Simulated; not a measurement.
**C4H5F3: density, localisation and related maps**

| atom | x (Å) | y (Å) | z (Å) |
| --- | --- | --- | --- |
| F | 1.4735 | -1.6949 | -0.1380 |
| C | 0.9427 | -0.4415 | -0.3033 |
| C | -0.4752 | -0.4005 | -0.8919 |
| C | -0.8110 | 0.6228 | 0.1872 |
| F | -0.7418 | 1.8988 | -0.2763 |
| F | -2.0026 | 0.4977 | 0.8064 |
| C | 0.4310 | 0.2302 | 0.9795 |
| H | 1.6653 | 0.1610 | -0.8563 |
| H | -0.9901 | -1.3417 | -0.6948 |
| H | -0.6099 | -0.0951 | -1.9277 |
| H | 1.0134 | 1.0346 | 1.4245 |
| H | 0.1816 | -0.5263 | 1.7246 |

Geometry: PBE0-D4/def2-TZVP.

Level of theory: RKS PBE0-D4/def2-TZVPP.

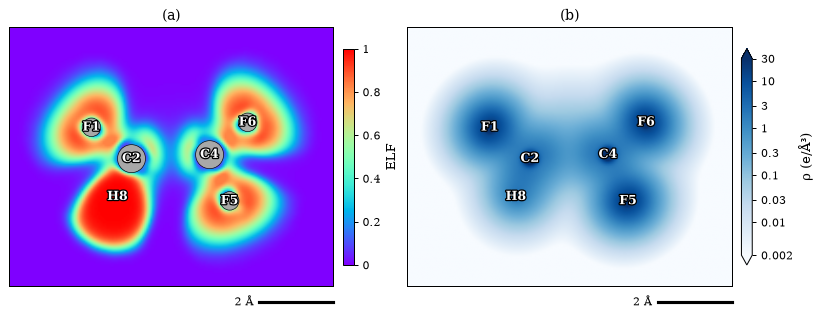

Figure 1. (a) ELF; (b) electron density on the plane of atoms F5, C4 and F6. Grey discs cover the atomic cores in the ELF map.

What do the fields say about this system?

Answer. The section cuts through F, C and H sites. C–F (1.35 Å): ρ at the midpoint is about 2.3 e/Å³, with its minimum of 1.8 e/Å³ about 0.5 Å from C; the ELF peaks at about 0.80 between the atoms; a polar covalent bond. C–H (1.09 Å): the density is about 2.1 e/Å³ at the midpoint; the ELF climbs to about 1 towards the hydrogen, as it does in any bond to H: a covalent bond by its length. The ELF also peaks beside F5, F1 and F6, away from the bonds: lone-pair regions.

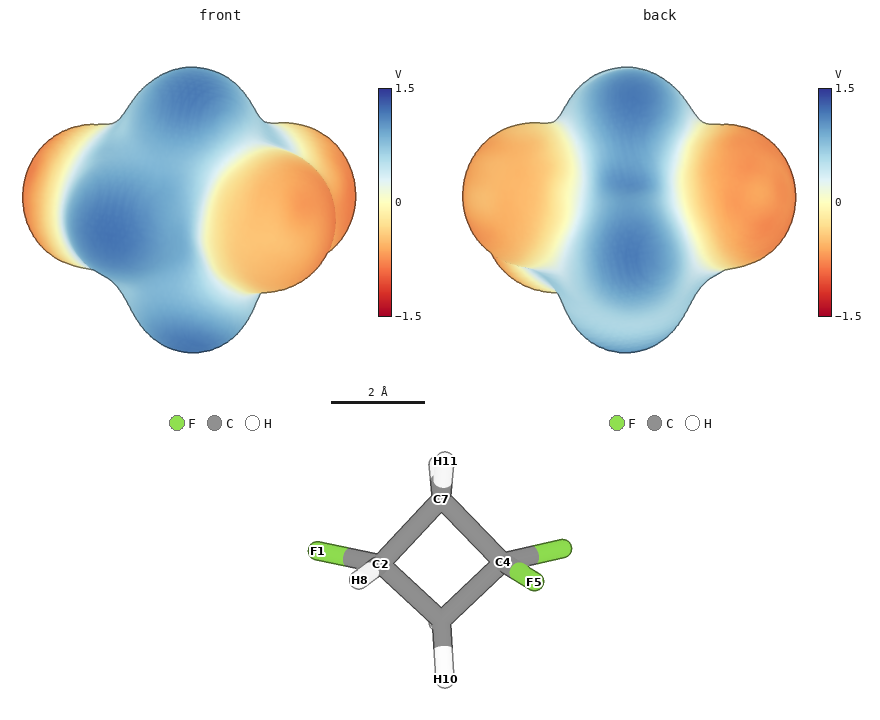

Figure 2. The electrostatic potential painted on the density surface at 0.002 e/bohr³, seen from the front and from behind; red is negative and blue positive. The bare structure is drawn below in the same view.

Describe the electrostatic potential map.

Answer. The most negative region (about −0.8 V) lies over F1, F5 and F6, the most positive (about +1.2 V) over the H atoms.

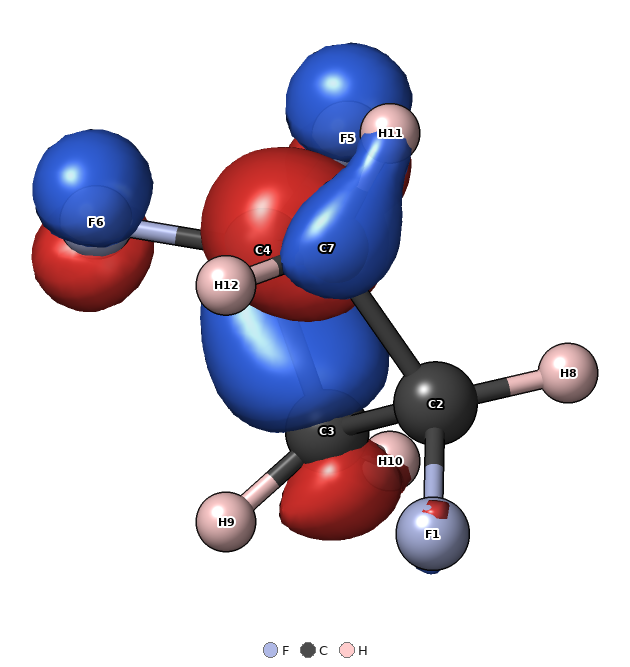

Figure 3. The HOMO at ±0.2 Å⁻³ᐟ² (blue and red are the two phases), seen at an oblique angle.

What is the character of this orbital?

Answer. Its weight (Hirshfeld) is mainly on C4 (about 20 %), C3 (about 15 %), C7 (about 15 %), F6 (about 15 %) and F5 (about 15 %). Its energy is −9.25 eV.

Timing: the PBE0-D4/def2-TZVPP single point behind this (12 atoms in its input) took 3.9 s of wall time on 4 threads of Intel Xeon Platinum 8259CL. Command: `dft run in.yaml --threads 4 --pin off --events-out ev --progress --plain --max-ram 11315MiB`. The host was shared, so the time is rough. The program was a development build.
